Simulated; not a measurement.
# Run report: Ge$_{2}$H$_{6}$SClF, molecular dynamics (part 1 of 5)

The run: molecular dynamics of Ge$_{2}$H$_{6}$SClF. Method and program: RHF/def2-SVP.

It belongs to a series of runs on one base structure; here: dynamics from the highest image of the converged band. Figures and captions count atoms from 1; the log counts them from 0 in places.

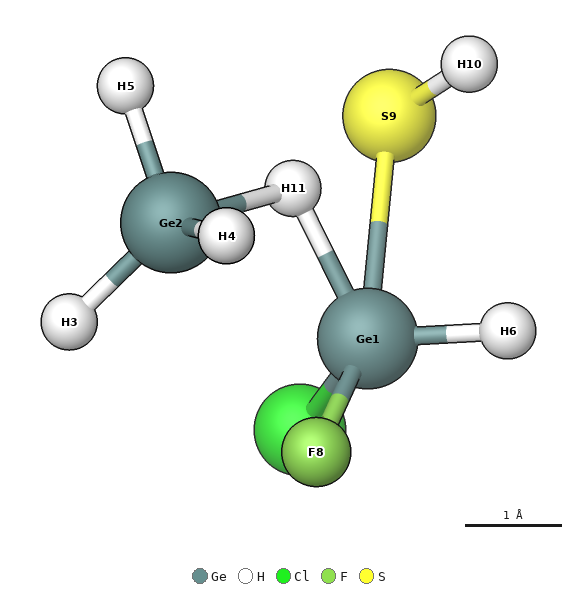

Fig. 1: The starting structure (ball-and-stick view, seen at a tilt; atoms are numbered from 1 in the order of the input). Sticks mark near contacts. Bond lengths as drawn: Cl–Ge 2.13 Å, F–Ge 1.76 Å, Ge–H 1.51 to 1.90 Å, Ge–S 2.66 Å and H–S 1.34 Å.

The input:
```yaml
crystal:
  periodic: [false, false, false]
  atoms:
    - { symbol: Ge, position_ang: [0.193381, 0.443347, 0.151826] }
    - { symbol: Ge, position_ang: [-0.09982, -0.133309, 2.836828] }
    - { symbol: H, position_ang: [-1.595847, -0.403686, 2.78384] }
    - { symbol: H, position_ang: [0.75725, -1.391526, 2.887308] }
    - { symbol: H, position_ang: [0.271663, 0.846986, 3.948894] }
    - { symbol: H, position_ang: [1.440918, 0.192091, -0.655454] }
    - { symbol: Cl, position_ang: [-1.519695, 1.439565, -0.632209] }
    - { symbol: F, position_ang: [-0.445085, -1.196136, 0.226162] }
    - { symbol: S, position_ang: [1.226964, 2.752667, 0.969407] }
    - { symbol: H, position_ang: [2.475462, 2.282929, 1.079305] }
    - { symbol: H, position_ang: [0.535508, 1.228672, 1.676794] }
basis:
  gaussian: { orbitals: def2-SVP }
hamiltonian:
  xc: hf
md:
  timestep: 0.5
  n_steps: 200
  ensemble: nve
  temperature: 100.0
  initial_velocities: maxwell_boltzmann
  seed: 9170
```

Launch command:
```bash
dft run input.yaml --threads 4 --pin off --max-ram 5120MiB --backend cpu --events-out ev --progress --plain --runs-dir out
```

The program's output:
```
Engine: dft, aarch64-unknown-linux-gnu
Functional definition: HF
  exchange = exact_x
  correlation = 0
1490 factors; integrals over basis functions are off by at most 3.6e-4 eV
mean field evaluation 1: about -139040.8314 eV, gradient 3.5e1 eV
mean field evaluation 2: about -139040.8849 eV, gradient 3.5e1 eV
mean field evaluation 4: about -139044.1223 eV, gradient 3.0e0 eV
mean field evaluation 8: about -139044.1677 eV, gradient 4.6e-4 eV
mean field -139044.16773667 eV, -5109.7789168008 hartree, gradient 3.2e-5 eV, S^2 0.000000; 0 other end points of the search recorded, 0 dependent functions left out
the calculation of the forces begins
reference -139044.16773667 eV, -5109.7789168008 hartree; 56, 56 occupied and 88, 88 virtual orbitals, 1490 factors
md step     0: t =     0.00 fs  T =   100.0 K  F+E_penalty+E_count = -139044.16773667 eV  E_kin = 0.116334 eV  conserved = -139044.05140267 eV  (36 SCF iters)
these checks for a lower state are left out or cut short: starts, cluster_reference, orbital_swaps, neighbouring_geometries, increment
1490 factors; integrals over basis functions are off by at most 3.6e-4 eV
mean field evaluation 16: about -139044.1667 eV, gradient 3.5e-3 eV
mean field -139044.16667136 eV, -5109.7788776512 hartree, gradient 4.0e-5 eV, S^2 0.000000; 0 other end points of the search recorded, 0 dependent functions left out
the calculation of the forces begins
reference -139044.16667136 eV, -5109.7788776512 hartree; 56, 56 occupied and 88, 88 virtual orbitals, 1490 factors
md step     1: t =     0.50 fs  T =    99.1 K  F+E_penalty+E_count = -139044.16667136 eV  E_kin = 0.115283 eV  conserved = -139044.05138856 eV  (38 SCF iters)
[... from here on the SCF iterations and repeated set-up lines of each step are left out, up to the last step ...]
md step     2: t =     1.00 fs  T =    96.2 K  F+E_penalty+E_count = -139044.16327891 eV  E_kin = 0.111927 eV  conserved = -139044.05135155 eV  (38 SCF iters)
md step     3: t =     1.50 fs  T =    91.8 K  F+E_penalty+E_count = -139044.15814108 eV  E_kin = 0.106844 eV  conserved = -139044.05129708 eV  (38 SCF iters)
md step     4: t =     2.00 fs  T =    86.7 K  F+E_penalty+E_count = -139044.15211614 eV  E_kin = 0.100883 eV  conserved = -139044.05123264 eV  (38 SCF iters)
md step     5: t =     2.50 fs  T =    81.7 K  F+E_penalty+E_count = -139044.14621939 eV  E_kin = 0.095053 eV  conserved = -139044.05116669 eV  (38 SCF iters)
md step     6: t =     3.00 fs  T =    77.7 K  F+E_penalty+E_count = -139044.14149623 eV  E_kin = 0.090390 eV  conserved = -139044.05110574 eV  (38 SCF iters)
md step     7: t =     3.50 fs  T =    75.5 K  F+E_penalty+E_count = -139044.13891787 eV  E_kin = 0.087865 eV  conserved = -139044.05105324 eV  (38 SCF iters)
md step     8: t =     4.00 fs  T =    75.9 K  F+E_penalty+E_count = -139044.13932238 eV  E_kin = 0.088313 eV  conserved = -139044.05100912 eV  (37 SCF iters)
md step     9: t =     4.50 fs  T =    79.5 K  F+E_penalty+E_count = -139044.14341675 eV  E_kin = 0.092448 eV  conserved = -139044.05096893 eV  (37 SCF iters)
md step    10: t =     5.00 fs  T =    86.8 K  F+E_penalty+E_count = -139044.15184835 eV  E_kin = 0.100924 eV  conserved = -139044.05092458 eV  (37 SCF iters)
md step    11: t =     5.50 fs  T =    98.4 K  F+E_penalty+E_count = -139044.16533793 eV  E_kin = 0.114473 eV  conserved = -139044.05086453 eV  (37 SCF iters)
md step    12: t =     6.00 fs  T =   115.3 K  F+E_penalty+E_count = -139044.18485975 eV  E_kin = 0.134082 eV  conserved = -139044.05077824 eV  (37 SCF iters)
md step    13: t =     6.50 fs  T =   138.5 K  F+E_penalty+E_count = -139044.21182675 eV  E_kin = 0.161169 eV  conserved = -139044.05065803 eV  (37 SCF iters)
md step    14: t =     7.00 fs  T =   170.0 K  F+E_penalty+E_count = -139044.24822852 eV  E_kin = 0.197722 eV  conserved = -139044.05050646 eV  (37 SCF iters)
md step    15: t =     7.50 fs  T =   211.7 K  F+E_penalty+E_count = -139044.29661965 eV  E_kin = 0.246271 eV  conserved = -139044.05034840 eV  (37 SCF iters)
md step    16: t =     8.00 fs  T =   266.1 K  F+E_penalty+E_count = -139044.35979122 eV  E_kin = 0.309540 eV  conserved = -139044.05025128 eV  (37 SCF iters)
md step    17: t =     8.50 fs  T =   334.8 K  F+E_penalty+E_count = -139044.43985416 eV  E_kin = 0.389509 eV  conserved = -139044.05034515 eV  (37 SCF iters)
md step    18: t =     9.00 fs  T =   417.4 K  F+E_penalty+E_count = -139044.53641109 eV  E_kin = 0.485567 eV  conserved = -139044.05084430 eV  (37 SCF iters)
md step    19: t =     9.50 fs  T =   508.5 K  F+E_penalty+E_count = -139044.64358547 eV  E_kin = 0.591560 eV  conserved = -139044.05202577 eV  (38 SCF iters)
md step    20: t =    10.00 fs  T =   595.1 K  F+E_penalty+E_count = -139044.74635879 eV  E_kin = 0.692270 eV  conserved = -139044.05408851 eV  (35 SCF iters)
md step    21: t =    10.50 fs  T =   654.7 K  F+E_penalty+E_count = -139044.81844435 eV  E_kin = 0.761642 eV  conserved = -139044.05680256 eV  (35 SCF iters)
md step    22: t =    11.00 fs  T =   660.1 K  F+E_penalty+E_count = -139044.82689341 eV  E_kin = 0.767903 eV  conserved = -139044.05899034 eV  (35 SCF iters)
md step    23: t =    11.50 fs  T =   594.8 K  F+E_penalty+E_count = -139044.75037409 eV  E_kin = 0.691958 eV  conserved = -139044.05841561 eV  (35 SCF iters)
md step    24: t =    12.00 fs  T =   478.9 K  F+E_penalty+E_count = -139044.61057604 eV  E_kin = 0.557167 eV  conserved = -139044.05340949 eV  (35 SCF iters)
md step    25: t =    12.50 fs  T =   382.4 K  F+E_penalty+E_count = -139044.49113156 eV  E_kin = 0.444826 eV  conserved = -139044.04630520 eV  (36 SCF iters)
md step    26: t =    13.00 fs  T =   391.3 K  F+E_penalty+E_count = -139044.49878083 eV  E_kin = 0.455214 eV  conserved = -139044.04356652 eV  (36 SCF iters)
md step    27: t =    13.50 fs  T =   536.8 K  F+E_penalty+E_count = -139044.67283994 eV  E_kin = 0.624455 eV  conserved = -139044.04838480 eV  (36 SCF iters)
md step    28: t =    14.00 fs  T =   762.2 K  F+E_penalty+E_count = -139044.94274177 eV  E_kin = 0.886647 eV  conserved = -139044.05609437 eV  (35 SCF iters)
md step    29: t =    14.50 fs  T =   972.0 K  F+E_penalty+E_count = -139045.19141415 eV  E_kin = 1.130713 eV  conserved = -139044.06070069 eV  (35 SCF iters)
md step    30: t =    15.00 fs  T =  1100.6 K  F+E_penalty+E_count = -139045.34121499 eV  E_kin = 1.280322 eV  conserved = -139044.06089279 eV  (35 SCF iters)
md step    31: t =    15.50 fs  T =  1134.8 K  F+E_penalty+E_count = -139045.37871365 eV  E_kin = 1.320140 eV  conserved = -139044.05857322 eV  (35 SCF iters)
md step    32: t =    16.00 fs  T =  1096.3 K  F+E_penalty+E_count = -139045.33111528 eV  E_kin = 1.275395 eV  conserved = -139044.05571995 eV  (35 SCF iters)
md step    33: t =    16.50 fs  T =  1017.8 K  F+E_penalty+E_count = -139045.23739432 eV  E_kin = 1.184072 eV  conserved = -139044.05332262 eV  (37 SCF iters)
md step    34: t =    17.00 fs  T =   928.9 K  F+E_penalty+E_count = -139045.13222863 eV  E_kin = 1.080598 eV  conserved = -139044.05163052 eV  (37 SCF iters)
md step    35: t =    17.50 fs  T =   851.4 K  F+E_penalty+E_count = -139045.04098762 eV  E_kin = 0.990418 eV  conserved = -139044.05056961 eV  (37 SCF iters)
md step    36: t =    18.00 fs  T =   799.5 K  F+E_penalty+E_count = -139044.98004969 eV  E_kin = 0.930064 eV  conserved = -139044.04998576 eV  (37 SCF iters)
md step    37: t =    18.50 fs  T =   781.4 K  F+E_penalty+E_count = -139044.95872297 eV  E_kin = 0.908983 eV  conserved = -139044.04974004 eV  (37 SCF iters)
md step    38: t =    19.00 fs  T =   800.6 K  F+E_penalty+E_count = -139044.98115416 eV  E_kin = 0.931420 eV  conserved = -139044.04973464 eV  (37 SCF iters)
md step    39: t =    19.50 fs  T =   857.7 K  F+E_penalty+E_count = -139045.04770746 eV  E_kin = 0.997792 eV  conserved = -139044.04991593 eV  (37 SCF iters)
md step    40: t =    20.00 fs  T =   950.2 K  F+E_penalty+E_count = -139045.15571513 eV  E_kin = 1.105441 eV  conserved = -139044.05027427 eV  (37 SCF iters)
md step    41: t =    20.50 fs  T =  1073.4 K  F+E_penalty+E_count = -139045.29961245 eV  E_kin = 1.248775 eV  conserved = -139044.05083711 eV  (38 SCF iters)
md step    42: t =    21.00 fs  T =  1219.7 K  F+E_penalty+E_count = -139045.47053454 eV  E_kin = 1.418875 eV  conserved = -139044.05165915 eV  (37 SCF iters)
md step    43: t =    21.50 fs  T =  1377.7 K  F+E_penalty+E_count = -139045.65554683 eV  E_kin = 1.602749 eV  conserved = -139044.05279748 eV  (36 SCF iters)
md step    44: t =    22.00 fs  T =  1532.4 K  F+E_penalty+E_count = -139045.83692447 eV  E_kin = 1.782673 eV  conserved = -139044.05425197 eV  (37 SCF iters)
md step    45: t =    22.50 fs  T =  1664.6 K  F+E_penalty+E_count = -139045.99237593 eV  E_kin = 1.936514 eV  conserved = -139044.05586184 eV  (36 SCF iters)
md step    46: t =    23.00 fs  T =  1754.1 K  F+E_penalty+E_count = -139046.09776860 eV  E_kin = 2.040610 eV  conserved = -139044.05715810 eV  (35 SCF iters)
md step    47: t =    23.50 fs  T =  1785.4 K  F+E_penalty+E_count = -139046.13433662 eV  E_kin = 2.077032 eV  conserved = -139044.05730451 eV  (34 SCF iters)
md step    48: t =    24.00 fs  T =  1758.1 K  F+E_penalty+E_count = -139046.10075390 eV  E_kin = 2.045305 eV  conserved = -139044.05544939 eV  (35 SCF iters)
md step    49: t =    24.50 fs  T =  1695.7 K  F+E_penalty+E_count = -139046.02441219 eV  E_kin = 1.972681 eV  conserved = -139044.05173113 eV  (36 SCF iters)
md step    50: t =    25.00 fs  T =  1641.7 K  F+E_penalty+E_count = -139045.95799580 eV  E_kin = 1.909863 eV  conserved = -139044.04813290 eV  (36 SCF iters)
md step    51: t =    25.50 fs  T =  1636.6 K  F+E_penalty+E_count = -139045.95131713 eV  E_kin = 1.903974 eV  conserved = -139044.04734294 eV  (36 SCF iters)
md step    52: t =    26.00 fs  T =  1689.3 K  F+E_penalty+E_count = -139046.01518211 eV  E_kin = 1.965246 eV  conserved = -139044.04993591 eV  (28 SCF iters)
md step    53: t =    26.50 fs  T =  1770.8 K  F+E_penalty+E_count = -139046.11373460 eV  E_kin = 2.060025 eV  conserved = -139044.05370939 eV  (28 SCF iters)
md step    54: t =    27.00 fs  T =  1837.4 K  F+E_penalty+E_count = -139046.19374021 eV  E_kin = 2.137547 eV  conserved = -139044.05619336 eV  (28 SCF iters)
md step    55: t =    27.50 fs  T =  1858.6 K  F+E_penalty+E_count = -139046.21880457 eV  E_kin = 2.162161 eV  conserved = -139044.05664346 eV  (28 SCF iters)
md step    56: t =    28.00 fs  T =  1827.1 K  F+E_penalty+E_count = -139046.18123951 eV  E_kin = 2.125558 eV  conserved = -139044.05568125 eV  (28 SCF iters)
md step    57: t =    28.50 fs  T =  1753.7 K  F+E_penalty+E_count = -139046.09435348 eV  E_kin = 2.040149 eV  conserved = -139044.05420404 eV  (28 SCF iters)
md step    58: t =    29.00 fs  T =  1656.5 K  F+E_penalty+E_count = -139045.97987295 eV  E_kin = 1.927080 eV  conserved = -139044.05279258 eV  (29 SCF iters)
md step    59: t =    29.50 fs  T =  1553.7 K  F+E_penalty+E_count = -139045.85921299 eV  E_kin = 1.807533 eV  conserved = -139044.05167972 eV  (29 SCF iters)
md step    60: t =    30.00 fs  T =  1460.3 K  F+E_penalty+E_count = -139045.74966991 eV  E_kin = 1.698776 eV  conserved = -139044.05089393 eV  (30 SCF iters)
md step    61: t =    30.50 fs  T =  1386.8 K  F+E_penalty+E_count = -139045.66372593 eV  E_kin = 1.613345 eV  conserved = -139044.05038090 eV  (30 SCF iters)
md step    62: t =    31.00 fs  T =  1340.6 K  F+E_penalty+E_count = -139045.60968438 eV  E_kin = 1.559609 eV  conserved = -139044.05007522 eV  (30 SCF iters)
md step    63: t =    31.50 fs  T =  1326.0 K  F+E_penalty+E_count = -139045.59256747 eV  E_kin = 1.542638 eV  conserved = -139044.04992912 eV  (29 SCF iters)
md step    64: t =    32.00 fs  T =  1345.2 K  F+E_penalty+E_count = -139045.61479628 eV  E_kin = 1.564875 eV  conserved = -139044.04992167 eV  (37 SCF iters)
md step    65: t =    32.50 fs  T =  1398.1 K  F+E_penalty+E_count = -139045.67647947 eV  E_kin = 1.626418 eV  conserved = -139044.05006178 eV  (37 SCF iters)
md step    66: t =    33.00 fs  T =  1482.7 K  F+E_penalty+E_count = -139045.77526780 eV  E_kin = 1.724877 eV  conserved = -139044.05039072 eV  (37 SCF iters)
md step    67: t =    33.50 fs  T =  1594.4 K  F+E_penalty+E_count = -139045.90577087 eV  E_kin = 1.854797 eV  conserved = -139044.05097408 eV  (37 SCF iters)
md step    68: t =    34.00 fs  T =  1725.0 K  F+E_penalty+E_count = -139046.05861292 eV  E_kin = 2.006719 eV  conserved = -139044.05189395 eV  (37 SCF iters)
md step    69: t =    34.50 fs  T =  1862.0 K  F+E_penalty+E_count = -139046.21931884 eV  E_kin = 2.166115 eV  conserved = -139044.05320393 eV  (37 SCF iters)
md step    70: t =    35.00 fs  T =  1988.1 K  F+E_penalty+E_count = -139046.36767455 eV  E_kin = 2.312797 eV  conserved = -139044.05487741 eV  (37 SCF iters)
md step    71: t =    35.50 fs  T =  2082.1 K  F+E_penalty+E_count = -139046.47875837 eV  E_kin = 2.422160 eV  conserved = -139044.05659866 eV  (37 SCF iters)
md step    72: t =    36.00 fs  T =  2123.6 K  F+E_penalty+E_count = -139046.52808604 eV  E_kin = 2.470465 eV  conserved = -139044.05762057 eV  (29 SCF iters)
md step    73: t =    36.50 fs  T =  2102.7 K  F+E_penalty+E_count = -139046.50294832 eV  E_kin = 2.446122 eV  conserved = -139044.05682618 eV  (28 SCF iters)
md step    74: t =    37.00 fs  T =  2032.6 K  F+E_penalty+E_count = -139046.41809448 eV  E_kin = 2.364557 eV  conserved = -139044.05353753 eV  (29 SCF iters)
md step    75: t =    37.50 fs  T =  1955.2 K  F+E_penalty+E_count = -139046.32356604 eV  E_kin = 2.274620 eV  conserved = -139044.04894639 eV  (29 SCF iters)
md step    76: t =    38.00 fs  T =  1925.1 K  F+E_penalty+E_count = -139046.28580545 eV  E_kin = 2.239548 eV  conserved = -139044.04625782 eV  (29 SCF iters)
md step    77: t =    38.50 fs  T =  1972.8 K  F+E_penalty+E_count = -139046.34285536 eV  E_kin = 2.295078 eV  conserved = -139044.04777738 eV  (28 SCF iters)
md step    78: t =    39.00 fs  T =  2081.2 K  F+E_penalty+E_count = -139046.47332363 eV  E_kin = 2.421183 eV  conserved = -139044.05214071 eV  (29 SCF iters)
md step    79: t =    39.50 fs  T =  2199.4 K  F+E_penalty+E_count = -139046.61461897 eV  E_kin = 2.558613 eV  conserved = -139044.05600570 eV  (30 SCF iters)
md step    80: t =    40.00 fs  T =  2279.2 K  F+E_penalty+E_count = -139046.70893805 eV  E_kin = 2.651447 eV  conserved = -139044.05749117 eV  (30 SCF iters)
md step    81: t =    40.50 fs  T =  2299.0 K  F+E_penalty+E_count = -139046.73140072 eV  E_kin = 2.674519 eV  conserved = -139044.05688131 eV  (30 SCF iters)
md step    82: t =    41.00 fs  T =  2263.2 K  F+E_penalty+E_count = -139046.68817933 eV  E_kin = 2.632890 eV  conserved = -139044.05528970 eV  (31 SCF iters)
md step    83: t =    41.50 fs  T =  2190.0 K  F+E_penalty+E_count = -139046.60132840 eV  E_kin = 2.547731 eV  conserved = -139044.05359739 eV  (31 SCF iters)
md step    84: t =    42.00 fs  T =  2100.4 K  F+E_penalty+E_count = -139046.49569100 eV  E_kin = 2.443473 eV  conserved = -139044.05221840 eV  (31 SCF iters)
md step    85: t =    42.50 fs  T =  2012.3 K  F+E_penalty+E_count = -139046.39221719 eV  E_kin = 2.340972 eV  conserved = -139044.05124546 eV  (31 SCF iters)
md step    86: t =    43.00 fs  T =  1938.8 K  F+E_penalty+E_count = -139046.30609029 eV  E_kin = 2.255463 eV  conserved = -139044.05062761 eV  (31 SCF iters)
md step    87: t =    43.50 fs  T =  1888.5 K  F+E_penalty+E_count = -139046.24718936 eV  E_kin = 2.196913 eV  conserved = -139044.05027664 eV  (31 SCF iters)
md step    88: t =    44.00 fs  T =  1866.3 K  F+E_penalty+E_count = -139046.22126367 eV  E_kin = 2.171148 eV  conserved = -139044.05011536 eV  (31 SCF iters)
md step    89: t =    44.50 fs  T =  1874.7 K  F+E_penalty+E_count = -139046.23102316 eV  E_kin = 2.180928 eV  conserved = -139044.05009511 eV  (31 SCF iters)
md step    90: t =    45.00 fs  T =  1914.0 K  F+E_penalty+E_count = -139046.27683057 eV  E_kin = 2.226626 eV  conserved = -139044.05020412 eV  (31 SCF iters)
md step    91: t =    45.50 fs  T =  1982.6 K  F+E_penalty+E_count = -139046.35688257 eV  E_kin = 2.306417 eV  conserved = -139044.05046606 eV  (31 SCF iters)
md step    92: t =    46.00 fs  T =  2076.7 K  F+E_penalty+E_count = -139046.46687257 eV  E_kin = 2.415935 eV  conserved = -139044.05093798 eV  (31 SCF iters)
md step    93: t =    46.50 fs  T =  2189.8 K  F+E_penalty+E_count = -139046.59917939 eV  E_kin = 2.547480 eV  conserved = -139044.05169924 eV  (31 SCF iters)
md step    94: t =    47.00 fs  T =  2311.4 K  F+E_penalty+E_count = -139046.74176694 eV  E_kin = 2.688942 eV  conserved = -139044.05282444 eV  (31 SCF iters)
md step    95: t =    47.50 fs  T =  2426.6 K  F+E_penalty+E_count = -139046.87727495 eV  E_kin = 2.822965 eV  conserved = -139044.05430964 eV  (31 SCF iters)
md step    96: t =    48.00 fs  T =  2516.4 K  F+E_penalty+E_count = -139046.98341304 eV  E_kin = 2.927471 eV  conserved = -139044.05594172 eV  (30 SCF iters)
md step    97: t =    48.50 fs  T =  2561.1 K  F+E_penalty+E_count = -139047.03663240 eV  E_kin = 2.979488 eV  conserved = -139044.05714439 eV  (29 SCF iters)
md step    98: t =    49.00 fs  T =  2548.1 K  F+E_penalty+E_count = -139047.02122084 eV  E_kin = 2.964344 eV  conserved = -139044.05687637 eV  (29 SCF iters)
md step    99: t =    49.50 fs  T =  2483.7 K  F+E_penalty+E_count = -139046.94368532 eV  E_kin = 2.889361 eV  conserved = -139044.05432440 eV  (29 SCF iters)
md step   100: t =    50.00 fs  T =  2400.9 K  F+E_penalty+E_count = -139046.84316547 eV  E_kin = 2.793066 eV  conserved = -139044.05009918 eV  (29 SCF iters)
md step   101: t =    50.50 fs  T =  2350.1 K  F+E_penalty+E_count = -139046.78082572 eV  E_kin = 2.733935 eV  conserved = -139044.04689112 eV  (29 SCF iters)
md step   102: t =    51.00 fs  T =  2367.7 K  F+E_penalty+E_count = -139046.80184276 eV  E_kin = 2.754454 eV  conserved = -139044.04738912 eV  (29 SCF iters)
md step   103: t =    51.50 fs  T =  2448.1 K  F+E_penalty+E_count = -139046.89921539 eV  E_kin = 2.848026 eV  conserved = -139044.05118949 eV  (29 SCF iters)
md step   104: t =    52.00 fs  T =  2547.8 K  F+E_penalty+E_count = -139047.01919009 eV  E_kin = 2.963905 eV  conserved = -139044.05528483 eV  (29 SCF iters)
md step   105: t =    52.50 fs  T =  2617.2 K  F+E_penalty+E_count = -139047.10203940 eV  E_kin = 3.044698 eV  conserved = -139044.05734094 eV  (29 SCF iters)
md step   106: t =    53.00 fs  T =  2628.9 K  F+E_penalty+E_count = -139047.11547653 eV  E_kin = 3.058274 eV  conserved = -139044.05720247 eV  (29 SCF iters)
md step   107: t =    53.50 fs  T =  2581.7 K  F+E_penalty+E_count = -139047.05920302 eV  E_kin = 3.003366 eV  conserved = -139044.05583654 eV  (30 SCF iters)
md step   108: t =    54.00 fs  T =  2491.1 K  F+E_penalty+E_count = -139046.95217845 eV  E_kin = 2.898022 eV  conserved = -139044.05415624 eV  (30 SCF iters)
md step   109: t =    54.50 fs  T =  2377.9 K  F+E_penalty+E_count = -139046.81904339 eV  E_kin = 2.766359 eV  conserved = -139044.05268409 eV  (29 SCF iters)
md step   110: t =    55.00 fs  T =  2261.2 K  F+E_penalty+E_count = -139046.68210937 eV  E_kin = 2.630528 eV  conserved = -139044.05158099 eV  (30 SCF iters)
```

Cost: the run behind this (11 atoms in its input) took 8.7 min of wall time on 4 threads of Arm Neoverse V1, with a peak memory of 0.44 GiB. The host was shared, and the program was a development build.
